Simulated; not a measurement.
# RbAl2W3: one candidate of a structure search, part 2 of 3

The task: take a trial cell of RbAl2W3 to zero force and stress.

DFT PBE, scalar-relativistic, plane waves, PAW. The steps go on from the part before.

## Step 3: Rough relaxation on the coarse mesh

The input, input.yaml:

```yaml
crystal:
  lattice:
    - [4.11812851, 0.0, 0.0]
    - [-2.05906425, 3.5664039, 0.0]
    - [0.0, 0.0, 9.42282737]
  atoms:
    - { symbol: Rb, position: [0.0, 0.0, 0.5] }
    - { symbol: Al, position: [0.0, 0.0, 0.13056626] }
    - { symbol: Al, position: [0.0, 0.0, 0.86943374] }
    - { symbol: W, position: [0.5, 0.0, 0.0] }
    - { symbol: W, position: [0.0, 0.5, 0.0] }
    - { symbol: W, position: [0.5, 0.5, 0.0] }
basis:
  ecutwfc: 420
kpoints:
  mp_grid: { grid: [6, 6, 2] }
hamiltonian:
  xc: pbe
scf:
  occupations: { method: gaussian, width: 0.1 }
  lower_state_search: "off"
output:
  forces: true
  stress: true
  eigenvalues: true
relax:
  adjacent_minimum: "off"
  f_tol: 0.04
  max_steps: 70
  cell: { stress_tol: 0.4 }
```

Launch:

```bash
$ dft run input.yaml --threads 1 --pin off --max-ram 2560MiB --backend cpu --events-out ev --progress --plain --runs-dir out
```

The program printed:

```text
Warning: RAYON_NUM_THREADS=1 ignored (pool sized by the plan → 1); use --threads N
Engine: dft, x86_64-unknown-linux-gnu
Pseudopotentials: kind: paw
Pseudopotential: Rb, paw, valence charge 9, recommended cutoff 420 eV (normal), Rb.paw
Pseudopotential: Al, paw, valence charge 3, recommended cutoff 420 eV (normal), Al.paw
Pseudopotential: W, paw, valence charge 14, recommended cutoff 420 eV (normal), W.paw
Functional definition: PBE
  parameter kappa = 0.804
  parameter beta = 0.06672455060314922
  exchange = pbe_x(kappa = kappa, mu = beta*pi^2/3)
  correlation = pbe_c(beta = beta)
Crystal: 6 atoms, lattice volume = 138.392 Å³
Basis set: ecut = 420 eV, 2683 PW (Γ), exchange–correlation on 60×60×128 points (8 copies of the dense FFT grid, shifted against one another)
Bands: 35, of which v1, the nominal top of the filled ones, is band 29 counted from 1 (28 counted from 0)
Symmetry: 24 space group operations
Space group: P6/mmm (ITA 191), of the structure as read, at distance tolerance 5.2e-5 Å
k-points: 14 of 72
Non-local potential: Rb, projectors of the file, l = 0: 3, l = 1: 2, l = 2: 2
Non-local potential: Al, projectors of the file, l = 0: 2, l = 1: 2, l = 2: 1
Non-local potential: W, projectors of the file, l = 0: 3, l = 1: 2, l = 2: 2, l = 3: 1
PAW form: soft (Blöchl's): semilocal exchange-correlation on the pseudo side does not see the compensation charge
PAW one-centre angular grid: Rb, 110 points (default); XC on 64 Gauss nodes
PAW one-centre angular grid: Al, 110 points (default); XC on 64 Gauss nodes
PAW one-centre angular grid: W, 590 points (default); XC on 64 Gauss nodes
Initial density: superposition of atomic densities (neutral atoms: chi_scale 0, normalization atom), corrected by the library's trained network
Initial wavefunctions: pseudopotential atomic-orbital guess
Functional: x = pbe(κ = 0.804, μ = 0.2195149727645171), c = pbe(β = 0.06672455060314922)
SCF iter   1: F=—  HF=-35468.693742 eV  |F-HF|=—  |Δ(HF+E_count)|=         —  Δρ=1.38e-2  dr2=9.09e-1  ethr=1.77e-3  ⟨swp⟩=9.4  Hψ=2672  notcnv=0
preconditioner: auto → LDOS  [insulator: Δε(μ)=0.107 eV  Ē_g=8.138 eV  σ=0.100 eV  W_gap=0.55  n_scr=36 (ndim 8)  ℏωp=17.6 eV  f_vac=0.161  D(μ)=2.53/eV (n_scr^D=10)  ε∞_Penn≈5.7  β→1.0]
SCF iter   2: F=—  HF=-35468.499106 eV  |F-HF|=—  |Δ(HF+E_count)|=   1.95e-1  Δρ=8.56e-3  dr2=4.32e-1  ethr=1.59e-3  ⟨swp⟩=3.1  Hψ=891  notcnv=0  defer=25
SCF iter   3: F=—  HF=-35468.466016 eV  |F-HF|=—  |Δ(HF+E_count)|=   3.31e-2  Δρ=2.43e-3  dr2=7.05e-2  ethr=7.58e-4  ⟨swp⟩=2.2  Hψ=636  notcnv=0  defer=25
SCF iter   4: F=—  HF=-35468.461175 eV  |F-HF|=—  |Δ(HF+E_count)|=   4.84e-3  Δρ=1.46e-3  dr2=1.54e-2  ethr=1.24e-4  ⟨swp⟩=2.4  Hψ=778  notcnv=0  defer=24
SCF iter   5: F=—  HF=-35468.460010 eV  |F-HF|=—  |Δ(HF+E_count)|=   1.17e-3  Δρ=4.84e-4  dr2=7.72e-4  ethr=2.70e-5  ⟨swp⟩=1.4  Hψ=480  notcnv=0  defer=25
SCF iter   6: F=—  HF=-35468.459955 eV  |F-HF|=—  |Δ(HF+E_count)|=   5.52e-5  Δρ=1.31e-4  dr2=8.25e-5  ethr=1.35e-6  ⟨swp⟩=2.1  Hψ=685  notcnv=0  defer=25
SCF iter   7: F=—  HF=-35468.459952 eV  |F-HF|=—  |Δ(HF+E_count)|=   2.52e-6  Δρ=2.82e-5  dr2=1.70e-6  ethr=1.45e-7  ⟨swp⟩=2.0  Hψ=581  notcnv=0  defer=25
SCF iter   8: F=—  HF=-35468.459953 eV  |F-HF|=—  |Δ(HF+E_count)|=   1.48e-6  Δρ=8.69e-6  dr2=1.70e-7  ethr=2.98e-9  ⟨swp⟩=2.7  Hψ=749  notcnv=0  defer=25
SCF iter   9: F=-35468.459954 eV  HF=-35468.459954 eV  |F-HF|=4.45e-9  |Δ(HF+E_count)|=   1.16e-7  Δρ=2.12e-6  dr2=6.82e-9  ethr=1.75e-10  ⟨swp⟩=13.5  Hψ=2389  notcnv=0
SCF 1 converged in 9 iterations: F = -35468.459954 eV  dr2 = 6.82e-9
relax step   1: F+E_penalty+E_count = -35468.45995358 eV  Δ(F+E_penalty+E_count) = +0.000e0 eV  max|allowed force component| = 8.019e0 eV/Å  Δτ_max = 0.0000 Å  P = +101.530 GPa  Ω = 138.392 Å³  (9 SCF iters, dr2 threshold 1.00e-7 eV, accepted)
Crystal: 6 atoms, lattice volume = 153.273 Å³
Basis set: ecut = 420 eV, 2989 PW (Γ), exchange–correlation on 60×60×128 points (8 copies of the dense FFT grid, shifted against one another)
Initial density: handed on by an earlier stage of this run
Initial wavefunctions: those handed on with the density
SCF iter   1: F=—  HF=-35479.074258 eV  |F-HF|=—  |Δ(HF+E_count)|=         —  Δρ=1.53e-2  dr2=1.83e0  ethr=3.10e-3  ⟨swp⟩=9.1  Hψ=2281  notcnv=0
preconditioner: auto → LDOS  [insulator: Δε(μ)=0.104 eV  Ē_g=7.418 eV  σ=0.100 eV  W_gap=0.54  n_scr=36 (ndim 8)  ℏωp=16.7 eV  f_vac=0.159  D(μ)=4.25/eV (n_scr^D=36)  ε∞_Penn≈6.1  β→1.0]
SCF iter   2: F=—  HF=-35478.938887 eV  |F-HF|=—  |Δ(HF+E_count)|=   1.35e-1  Δρ=1.41e-2  dr2=1.04e0  ethr=3.10e-3  ⟨swp⟩=2.9  Hψ=854  notcnv=0  defer=22
SCF iter   3: F=—  HF=-35478.794118 eV  |F-HF|=—  |Δ(HF+E_count)|=   1.45e-1  Δρ=2.44e-3  dr2=2.61e-2  ethr=1.83e-3  ⟨swp⟩=2.3  Hψ=629  notcnv=0  defer=23
SCF iter   4: F=—  HF=-35478.791824 eV  |F-HF|=—  |Δ(HF+E_count)|=   2.29e-3  Δρ=6.35e-4  dr2=2.68e-3  ethr=4.58e-5  ⟨swp⟩=1.9  Hψ=741  notcnv=0  defer=20
SCF iter   5: F=—  HF=-35478.791732 eV  |F-HF|=—  |Δ(HF+E_count)|=   9.20e-5  Δρ=2.15e-4  dr2=2.43e-4  ethr=4.70e-6  ⟨swp⟩=1.6  Hψ=478  notcnv=0  defer=20
SCF iter   6: F=—  HF=-35478.791601 eV  |F-HF|=—  |Δ(HF+E_count)|=   1.31e-4  Δρ=7.95e-5  dr2=1.55e-5  ethr=4.26e-7  ⟨swp⟩=2.1  Hψ=648  notcnv=0  defer=20
SCF iter   7: F=—  HF=-35478.791603 eV  |F-HF|=—  |Δ(HF+E_count)|=   1.93e-6  Δρ=2.26e-5  dr2=2.23e-6  ethr=2.72e-8  ⟨swp⟩=2.0  Hψ=679  notcnv=0  defer=20
SCF iter   8: F=-35478.791603 eV  HF=-35478.791603 eV  |F-HF|=3.76e-8  |Δ(HF+E_count)|=   5.18e-7  Δρ=5.99e-6  dr2=2.52e-8  ethr=1.05e-9  ⟨swp⟩=11.9  Hψ=2366  notcnv=0
SCF 2 converged in 8 iterations: F = -35478.791603 eV  dr2 = 2.52e-8
relax step   2: F+E_penalty+E_count = -35478.79160318 eV  Δ(F+E_penalty+E_count) = -1.033e1 eV  max|allowed force component| = 4.315e0 eV/Å  Δτ_max = 0.0526 Å  P = +60.244 GPa  Ω = 153.273 Å³  energy of the carried Pulay correction = -5.912e-3 eV  (8 SCF iters, dr2 threshold 6.00e-7 eV, accepted)
Crystal: 6 atoms, lattice volume = 169.030 Å³
Basis set: ecut = 420 eV, 3289 PW (Γ), exchange–correlation on 60×60×128 points (8 copies of the dense FFT grid, shifted against one another)
iter 1 solved again at ethr=1.19e-3 eV; its pass at ethr=3.10e-3 eV (dr2=6.76e-1 eV) is discarded
SCF iter   1: F=—  HF=-35485.153238 eV  |F-HF|=—  |Δ(HF+E_count)|=         —  Δρ=9.27e-3  dr2=6.76e-1  ethr=1.19e-3  ⟨swp⟩=1.0  Hψ=2890  notcnv=0
preconditioner: auto → LDOS  [metal: Δε(μ)=0.031 eV  Ē_g=6.952 eV  σ=0.100 eV  W_gap=0.17  n_scr=36 (ndim 8)  ℏωp=15.9 eV  f_vac=0.195  D(μ)=4.91/eV (n_scr^D=36)  β→1.0]
SCF iter   2: F=—  HF=-35485.067605 eV  |F-HF|=—  |Δ(HF+E_count)|=   8.56e-2  Δρ=5.17e-3  dr2=1.08e-1  ethr=1.19e-3  ⟨swp⟩=2.4  Hψ=680  notcnv=0
SCF iter   3: F=—  HF=-35485.059888 eV  |F-HF|=—  |Δ(HF+E_count)|=   7.72e-3  Δρ=2.26e-3  dr2=1.03e-2  ethr=1.89e-4  ⟨swp⟩=2.2  Hψ=780  notcnv=0  defer=2
SCF iter   4: F=—  HF=-35485.059086 eV  |F-HF|=—  |Δ(HF+E_count)|=   8.02e-4  Δρ=6.33e-4  dr2=1.14e-3  ethr=1.81e-5  ⟨swp⟩=2.2  Hψ=644  notcnv=0  defer=2
SCF iter   5: F=—  HF=-35485.058974 eV  |F-HF|=—  |Δ(HF+E_count)|=   1.12e-4  Δρ=2.73e-4  dr2=2.77e-4  ethr=2.01e-6  ⟨swp⟩=2.0  Hψ=640  notcnv=0  defer=2
SCF iter   6: F=—  HF=-35485.058962 eV  |F-HF|=—  |Δ(HF+E_count)|=   1.18e-5  Δρ=8.15e-5  dr2=3.18e-5  ethr=4.86e-7  ⟨swp⟩=2.0  Hψ=613  notcnv=0  defer=2
SCF iter   7: F=-35485.058965 eV  HF=-35485.058966 eV  |F-HF|=1.25e-7  |Δ(HF+E_count)|=   3.15e-6  Δρ=1.45e-5  dr2=4.17e-7  ethr=1.05e-9  ⟨swp⟩=9.6  Hψ=2653  notcnv=0
the search or the solves at the SCF's close seem to have found levels that the self-consistency loop had missed (the run counts 1). By its estimate they hold under 1e-12 electrons; where the run keeps them, the occupations were computed again with them
SCF 3 converged in 7 iterations: F = -35485.058965 eV  dr2 = 4.17e-7
relax step   3: F+E_penalty+E_count = -35485.05896538 eV  Δ(F+E_penalty+E_count) = -6.267e0 eV  max|allowed force component| = 1.726e0 eV/Å  Δτ_max = 0.0402 Å  P = +34.042 GPa  Ω = 169.030 Å³  energy of the carried Pulay correction = -1.155e-2 eV  (7 SCF iters, dr2 threshold 6.00e-7 eV, accepted)
[... from here on, the SCF cycles and remarks between the steps are left out ...]
relax step   4: F+E_penalty+E_count = -35488.60516183 eV  Δ(F+E_penalty+E_count) = -3.546e0 eV  max|allowed force component| = 3.323e-1 eV/Å  Δτ_max = 0.0030 Å  P = +17.700 GPa  Ω = 184.848 Å³  energy of the carried Pulay correction = -1.667e-2 eV  (7 SCF iters, dr2 threshold 6.00e-7 eV, accepted)
relax step   5: F+E_penalty+E_count = -35490.32393967 eV  Δ(F+E_penalty+E_count) = -1.719e0 eV  max|allowed force component| = 7.246e-2 eV/Å  Δτ_max = 0.0350 Å  P = +6.782 GPa  Ω = 199.477 Å³  energy of the carried Pulay correction = -2.098e-2 eV  (7 SCF iters, dr2 threshold 6.00e-7 eV, accepted)
relax step   6: F+E_penalty+E_count = -35490.77073395 eV  Δ(F+E_penalty+E_count) = -4.468e-1 eV  max|allowed force component| = 1.392e-1 eV/Å  Δτ_max = 0.0415 Å  P = +0.867 GPa  Ω = 208.694 Å³  energy of the carried Pulay correction = -2.352e-2 eV  (6 SCF iters, dr2 threshold 6.00e-7 eV, accepted)
relax step   7: F+E_penalty+E_count = -35490.78634967 eV  Δ(F+E_penalty+E_count) = -1.562e-2 eV  max|allowed force component| = 1.148e-1 eV/Å  Δτ_max = 0.0047 Å  P = -0.090 GPa  Ω = 209.150 Å³  energy of the carried Pulay correction = -2.364e-2 eV  (6 SCF iters, dr2 threshold 6.00e-7 eV, accepted)
relax step   8: F+E_penalty+E_count = -35490.79694760 eV  Δ(F+E_penalty+E_count) = -1.060e-2 eV  max|allowed force component| = 8.364e-2 eV/Å  Δτ_max = 0.0300 Å  P = -0.146 GPa  Ω = 205.267 Å³  energy of the carried Pulay correction = -2.259e-2 eV  (6 SCF iters, dr2 threshold 6.00e-7 eV, accepted)
relax step   9: F+E_penalty+E_count = -35490.79812700 eV  Δ(F+E_penalty+E_count) = -1.179e-3 eV  max|allowed force component| = 9.725e-3 eV/Å  Δτ_max = 0.0001 Å  P = -0.040 GPa  Ω = 204.146 Å³  energy of the carried Pulay correction = -2.229e-2 eV  (6 SCF iters, dr2 threshold 4.37e-7 eV, accepted)
relax step  10: F+E_penalty+E_count = -35491.04842507 eV  Δ(F+E_penalty+E_count) = -2.503e-1 eV  max|allowed force component| = 3.123e-2 eV/Å  Δτ_max = 0.0000 Å  P = +1.452 GPa  Ω = 204.146 Å³  stress off target by 2.08e0 GPa  SCF on the basis re-selected at this cell (its energy is not comparable with the rows above)  (7 SCF iters)
relax step  11: F+E_penalty+E_count = -35491.06911462 eV  Δ(F+E_penalty+E_count) = -2.069e-2 eV  max|allowed force component| = 2.430e-2 eV/Å  Δτ_max = 0.0117 Å  P = +0.314 GPa  Ω = 207.595 Å³  energy of the carried Pulay correction = -5.984e-4 eV  (6 SCF iters, dr2 threshold 6.00e-7 eV, accepted)
relax step  12: F+E_penalty+E_count = -35491.06995097 eV  Δ(F+E_penalty+E_count) = -8.364e-4 eV  max|allowed force component| = 4.535e-5 eV/Å  Δτ_max = 0.0002 Å  P = -0.024 GPa  Ω = 208.360 Å³  energy of the carried Pulay correction = -7.428e-4 eV  (4 SCF iters, dr2 threshold 4.84e-7 eV, accepted)
iter 1 solved again at ethr=2.39e-7 eV; its pass at ethr=3.10e-3 eV (dr2=1.36e-4 eV) is discarded
SCF iter   1: F=—  HF=-35491.069794 eV  |F-HF|=—  |Δ(HF+E_count)|=         —  Δρ=7.13e-5  dr2=1.03e-5  ethr=2.39e-7  ⟨swp⟩=4.1  Hψ=3700  notcnv=0
preconditioner: auto → LDOS  [metal: Δε(μ)=0.069 eV  Ē_g=6.096 eV  σ=0.100 eV  W_gap=0.38  n_scr=36 (ndim 8)  ℏωp=14.3 eV  f_vac=0.238  D(μ)=5.60/eV (n_scr^D=36)  β→1.0]
SCF iter   2: F=—  HF=-35491.070672 eV  |F-HF|=—  |Δ(HF+E_count)|=   8.78e-4  Δρ=1.26e-5  dr2=3.35e-6  ethr=1.81e-8  ⟨swp⟩=2.4  Hψ=724  notcnv=0
SCF iter   3: F=—  HF=-35491.070673 eV  |F-HF|=—  |Δ(HF+E_count)|=   7.14e-7  Δρ=6.74e-6  dr2=7.72e-7  ethr=5.87e-9  ⟨swp⟩=1.3  Hψ=495  notcnv=0
SCF iter   4: F=—  HF=-35491.070674 eV  |F-HF|=—  |Δ(HF+E_count)|=   1.39e-6  Δρ=3.70e-6  dr2=3.49e-7  ethr=1.35e-9  ⟨swp⟩=1.3  Hψ=494  notcnv=0
SCF iter   5: F=—  HF=-35491.070674 eV  |F-HF|=—  |Δ(HF+E_count)|=   1.62e-7  Δρ=8.07e-7  dr2=9.07e-9  ethr=6.12e-10  ⟨swp⟩=2.0  Hψ=591  notcnv=0
SCF iter   6: F=-35491.070674 eV  HF=-35491.070674 eV  |F-HF|=2.15e-9  |Δ(HF+E_count)|=   4.05e-9  Δρ=4.19e-7  dr2=3.81e-9  ethr=6.74e-12  ⟨swp⟩=6.9  Hψ=2041  notcnv=0
SCF 13 converged in 6 iterations: F = -35491.070674 eV  dr2 = 3.81e-9
relax step  13: F+E_penalty+E_count = -35491.07067417 eV  Δ(F+E_penalty+E_count) = -7.232e-4 eV  max|allowed force component| = 1.019e-4 eV/Å  Δτ_max = 0.0000 Å  P = -0.026 GPa  Ω = 208.360 Å³  stress off target by 4.04e-2 GPa  SCF on the basis re-selected at this cell (its energy is not comparable with the rows above)  (6 SCF iters)
basis re-selected at this cell: Δ(F+E_penalty+E_count) = -7.232e-4 eV, ΔP = -0.002 GPa vs the last step (what re-selecting the basis moved, of the pressure what is left beyond the Pulay correction that the steps carried, after the strain that the cell walked since its last selection, with what the two solves' SCF thresholds leave and, on support functions, any second-order correction that the steps lacked; it is no measure of the basis error at this ecutwfc). This SCF's stress stands 4.04e-2 GPa from its target on what of the cell is left free (relax.cell.stress_tol is 4.00e-1 GPa) and its largest allowed force component is 1.02e-4 eV/Å (relax.f_tol is 4.00e-2 eV/Å): within both
SCF converged after 6 iterations
Free energy (F): -35491.070674 eV
Harris-Foulkes:  -35491.070674 eV  (|F-HF|=2.15e-9)
Internal energy: -35491.042547 eV  (E = F + TS)
E sigma→0 (E₀):  -35491.056610 eV
Entropy (-TS):   -0.028128 eV (-4.688 meV/atom)
Fermi energy:    6.524602 eV
--- Per-component energies (eV) ---
  E_band       = -966.182992
  E_kinetic    = 1580.927866
  E_local      = -8954.272251  (includes V_loc(G=0)·N_el)
  E_nonlocal   = 202.119662
  E_hartree    = 3763.658425
  E_xc         = -1003.511752
  E_vxc        = -901.434920  (∫ρ·V_xc dr)
  E_paw        = -29241.806408  (= ΣΔE_a)
  E_vpaw       = -420.846382  (= ΣTr[D̂ρ^β])
  E_aug_tail   = -0.000185  (compensation charges beyond the density's cutoff)
  E_ewald      = -1838.157904
  E_smearing   = -0.028128  (= −TS)
  E_closure    = 0.000000  (closes the sum)
  Σ components = -35491.070674   (vs F -35491.070674, Δ=0.00e0)
--- Forces (eV/Å), atoms counted from 1 ---
  atom   1  Rb    -0.00000000     0.00000000     0.00000000
  atom   2  Al    -0.00000000     0.00000000    -0.00010186
  atom   3  Al     0.00000000    -0.00000000     0.00010186
  atom   4  W     -0.00000000     0.00000000     0.00000000
  atom   5  W      0.00000000     0.00000000    -0.00000000
  atom   6  W      0.00000000     0.00000000     0.00000000
  max |Σ_I F_I| component: 2.71e-20 eV/Å
--- Stress (GPa, compression-positive) ---
       -0.040436      -0.000000      -0.000000
       -0.000000      -0.040436       0.000000
       -0.000000       0.000000       0.004010
  P = ⅓ Tr σ = -0.0256 GPa (-0.256 kbar)
--- Band table (eV; the first three rows and the last of 14) ---
  k-point 0: bands = ["-67.3311", "-67.1424", "-67.1424", "-32.6093", "-31.9442", "-31.9442", "-31.7670", "-31.5046", "-31.5046", "-30.9438", "-30.6184", "-30.6184", "-22.7200", "-6.8048", "-6.8048", "-6.8010", "-2.1566", "0.6122", "2.7261", "2.7261", "2.7992", "3.0669", "3.4165", "3.8360", "3.8360", "6.1665", "6.1665", "6.3545", "7.1995", "7.1995", "7.5160", "8.9824", "8.9824", "9.1361", "9.9188"]
  k-point 1: bands = ["-67.3311", "-67.1424", "-67.1424", "-32.6092", "-31.9442", "-31.9442", "-31.7670", "-31.5045", "-31.5045", "-30.9438", "-30.6184", "-30.6184", "-22.7200", "-6.8048", "-6.8048", "-6.8023", "-2.1367", "0.6128", "2.4824", "2.7262", "2.7262", "3.0667", "3.6933", "3.8426", "3.8426", "6.1385", "6.1385", "6.6199", "7.2149", "7.2149", "7.6881", "8.9825", "8.9825", "9.0146", "9.1361"]
  k-point 2: bands = ["-67.3201", "-67.1537", "-67.1424", "-32.5169", "-31.9280", "-31.8769", "-31.7518", "-31.5204", "-31.5047", "-30.9966", "-30.7512", "-30.6428", "-22.7195", "-6.8179", "-6.8080", "-6.7992", "-1.8761", "0.9371", "2.5926", "2.7033", "2.9831", "3.2379", "3.6165", "4.0196", "4.1242", "5.1992", "5.8339", "6.5849", "6.9910", "7.3680", "7.6381", "8.5633", "8.7075", "8.9474", "9.2940"]
  k-point 13: bands = ["-67.2374", "-67.2374", "-67.1424", "-31.8866", "-31.8866", "-31.7280", "-31.6371", "-31.6371", "-31.5053", "-31.2284", "-31.2284", "-30.8723", "-22.7180", "-6.8413", "-6.8413", "-6.7930", "-0.1555", "1.9594", "1.9594", "2.0223", "4.2565", "4.2565", "4.3521", "4.4814", "4.4814", "5.4406", "5.4406", "5.6180", "5.6180", "5.9571", "6.6843", "7.8979", "7.8979", "8.2013", "8.3166"]
--- Relaxed structure (11 steps of the walk, 11 accepted, 2 SCFs on fresh bases) ---
  F+E_penalty+E_count = -35491.07067417 eV   max|allowed force component| = 1.019e-4 eV/Å   (the final SCF, on the basis selected at the relaxed cell)
  cell:  # Å, volume = 208.3595 Å³
    - [5.145443226898224, -3.6068847116089597e-9, 0.0]
    - [-2.572721610325458, 4.456084550027882, 0.0]
    - [0.0, 0.0, 9.087347780163674]
  atoms:
    - { symbol: Rb, position: [7.183811657389794e-35, -1.1719235389954334e-36, 0.5] }
    - { symbol: Al, position: [2.1476965437541576e-34, 3.217151347313315e-34, 0.13508353888989227] }
    - { symbol: Al, position: [-1.214967308629523e-34, -3.2743407842880925e-34, 0.8649164611101076] }
    - { symbol: W, position: [0.49999999999999994, -5.169878828456423e-26, -6.136599302454754e-20] }
    - { symbol: W, position: [2.7755575615628914e-17, 0.49999999999999994, -6.136599302454754e-20] }
    - { symbol: W, position: [0.5, 0.5, -6.136599302454754e-20] }
```

Wall time 78 s (1 thread of Intel Xeon Platinum 8259CL at 2.50GHz (Skylake/Cascade Lake), shared host); peak memory 0.53 GiB.

Relaxation path:

```
step  E - E(step 1) (eV/cell)  largest force component (eV/Å)  pressure (GPa)  volume (Å³)
   1                   0.0000                          8.0189          101.53       138.39
   2                 -10.3316                          4.3155           60.24       153.27
   3                 -16.5990                          1.7261           34.04       169.03
   4                 -20.1452                          0.3323           17.70       184.85
   5                 -21.8640                          0.0725            6.78       199.48
   6                 -22.3108                          0.1392            0.87       208.69
   7                 -22.3264                          0.1148           -0.09       209.15
   8                 -22.3370                          0.0836           -0.15       205.27
   9                 -22.3382                          0.0097           -0.04       204.15
  10                 -22.5885                          0.0312            1.45       204.15
  11                 -22.6092                          0.0243            0.31       207.60
  12                 -22.6100                          0.0000           -0.02       208.36
  13                 -22.6107                          0.0001           -0.03       208.36
```

Step 1 is the start. Steps 10, 13 each repeat the geometry before them on a plane-wave basis chosen anew, so the energy can jump there without any move.

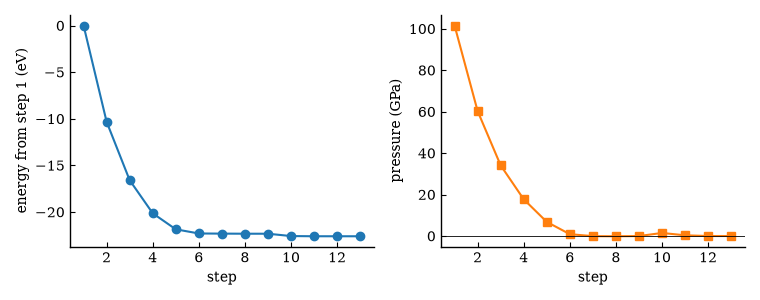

Energy and pressure along the relaxation.

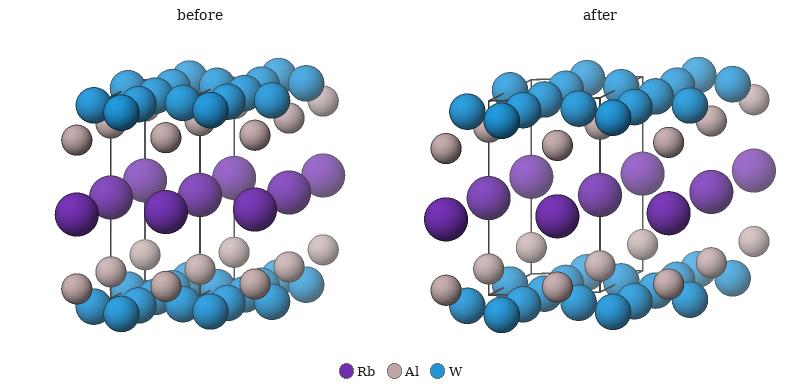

Before and after, at one scale.

|  | before | after | change |
| --- | --- | --- | --- |
| a (Å) | 4.118 | 5.145 | +24.9 % |
| b (Å) | 4.118 | 5.145 | +24.9 % |
| c (Å) | 9.423 | 9.087 | -3.6 % |
| volume (Å³/atom) | 23.07 | 34.73 | +50.6 % |
| shortest distance (Å) | 2.059 | 2.455 | +19.2 % |
| space group (0.01 Å) | P6/mmm | P6/mmm | same |

The run keeps the 24 symmetry operations of the start, so it could not have lowered the symmetry.

(Continued in part 3 of 3.)
